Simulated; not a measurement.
# C$_{3}$H$_{5}$Br: what the fields show

The calculation's input:

```
crystal:
  periodic: [false, false, false]
  atoms:
    - {symbol: C, position_ang: [-2.407021, 2.240209, -0.789655]}
    - {symbol: C, position_ang: [-1.156777, 1.874311, -0.522613]}
    - {symbol: C, position_ang: [-0.237722, 1.088917, -1.407614]}
    - {symbol: Br, position_ang: [-0.369419, 2.374276, 1.175778]}
    - {symbol: H, position_ang: [-3.015719, 2.810568, -0.097766]}
    - {symbol: H, position_ang: [-2.853328, 1.961915, -1.741654]}
    - {symbol: H, position_ang: [0.075618, 0.156870, -0.923568]}
    - {symbol: H, position_ang: [-0.744709, 0.842456, -2.346788]}
    - {symbol: H, position_ang: [0.670170, 1.657806, -1.638376]}
basis:
  gaussian:
    orbitals: def2-TZVPD
hamiltonian:
  xc: pbe0
output: {forces: true, orbitals: {seedname: orbitals}}
```

Launched as:

```sh
dft run input.yaml --threads 1 --pin off --max-ram 2610MiB --events-out events.jsonl --progress --plain --runs-dir runs
```

Geometry: B3LYP/6-31G*.

All numbers below come from an electronic-structure code, isolated molecule in a Gaussian basis; Kohn-Sham density functional theory, functional PBE0.

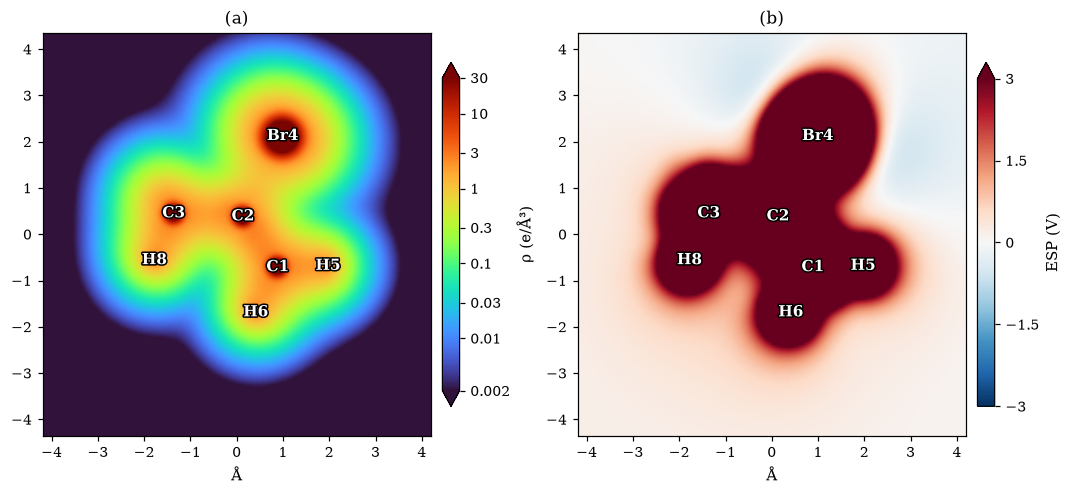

Figure 1. (a) total electron density; (b) electrostatic potential on the plane of atoms C2, C1 and H6.

Describe what can be read from this map.

Answer. The section cuts through C, Br and H sites. C–C (1.33 Å): ρ at the midpoint is about 2.4 e/Å³. C–Br (1.94 Å): ρ at the midpoint is about 1.1 e/Å³. C–H (1.08 Å): ρ at the midpoint is about 2 e/Å³. C–C (1.50 Å): ρ is about 1.8 e/Å³ halfway. In this plane, outside the dense part of the molecule, the potential is most negative (−0.5 V) near Br4.

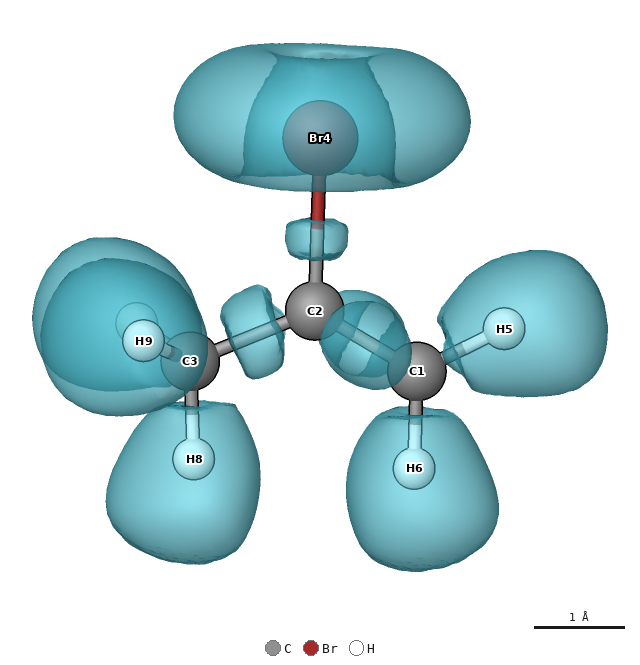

Figure 2. Isosurface of the ELF at 0.75 (cyan), seen across its widest extent. Only the valence region is drawn (cores and ρ < 0.01 e/Å³ removed).

Describe the localisation domains.

Answer. The ELF exceeds this value in one region between bonded Br–C atoms (shared pairs), two regions between bonded C–C atoms (shared pairs), five regions around hydrogen nuclei and one ring or bowl of non-bonding electrons around Br. Along the contacts the grid gives the following. C–C (1.33 Å): the ELF peaks at about 0.95 between the atoms (a short, multiple covalent bond). C–Br (1.94 Å): the ELF peaks at about 0.85 between the atoms: a shared electron pair.

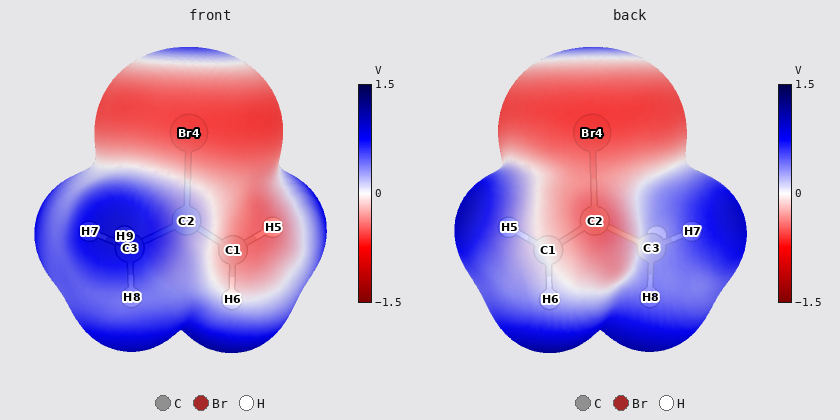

Figure 3. The molecular electrostatic potential painted on the density surface at 0.002 e/bohr³, seen from the front and from behind; red is negative and blue positive.

Which sites attract a positive test charge, and which a negative one?

Answer. A positive charge is drawn to the negative regions and a negative charge to the positive ones. The most negative region (about −0.6 V, or −14 kcal/mol for a unit charge) lies over Br4, the most positive (about +1.1 V, or +25 kcal/mol for a unit charge) over H6. Br4 shows a σ-hole: about +0.6 V, or +14 kcal/mol for a unit charge at the tip opposite its bond, against about −0.5 V, or −12 kcal/mol for a unit charge on its flanks.

How polar is the molecule by this calculation?

Answer. Its dipole moment is 1.83 D.

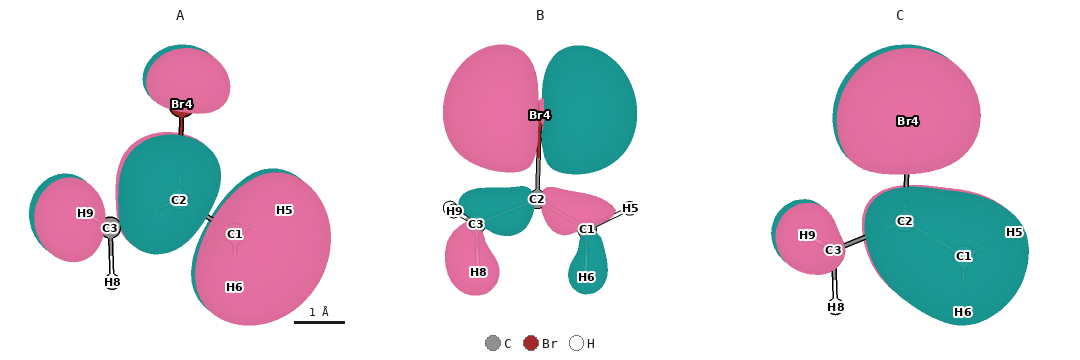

Figure 4. Three frontier orbitals at ±0.06 Å⁻³ᐟ² (teal and pink are the two phases), in no order.

Order the three orbitals by energy and name them.

Answer. B is the HOMO−1 (−8.17 eV). It lies mainly on Br4 (about 90 %); largely a lone pair of Br4. C is the HOMO (−7.29 eV). Its weight (Hirshfeld) is mainly on Br4 (about 40 %), C1 (about 30 %) and C2 (about 20 %). A is the LUMO (−0.27 eV). Its weight (Hirshfeld) is mainly on C1 (about 35 %), C2 (about 30 %), Br4 (about 10 %), H5 (about 5 %) and H6 (about 5 %); π-antibonding (π*) across C1–C2.

What is the HOMO–LUMO gap?

Answer. 7.02 eV between the orbital energies.

Timing: the run behind this (9 atoms in its input) took 35 s (wall time) on one thread of AMD EPYC (Zen 3). The host was shared, and the program was a development build.
